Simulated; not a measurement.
# Transmission over the surface Brillouin zone: Mo(100) / three layers of W(100) / Mo(100)

Electrons pass Mo(100) / three layers of W(100) / Mo(100) along the stacking direction (PBE). Each point is one wave vector in the plane, which is kept on the way through; one spin is counted, at 0.01 eV from the Fermi level. The mesh has 24 × 24 points. All parts share one lattice in the plane, so those that would have another are stretched or squeezed there. The atoms stand where they were built, without relaxation. Spin–orbit coupling is left out.

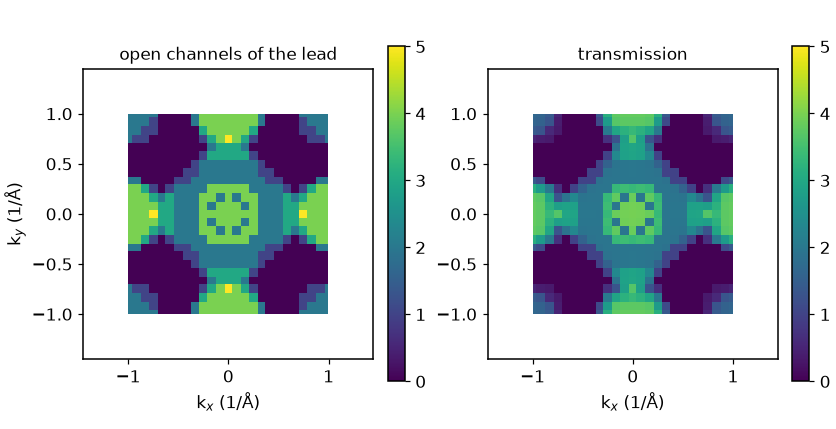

Averaged over the zone the lead offers 1.63 channels a cell and 1.4 pass, 84 %. Over 38 % of the zone the lead has no channel at this energy, so nothing can pass there.

Values given without a source come from calculations.

Measured cost: 4.2 min on 4 threads of Arm Neoverse V2, shared host (SCF and transmission, PBE, Mo11W3, 14 atoms, k-mesh 12×12×2, cutoff 420 eV).
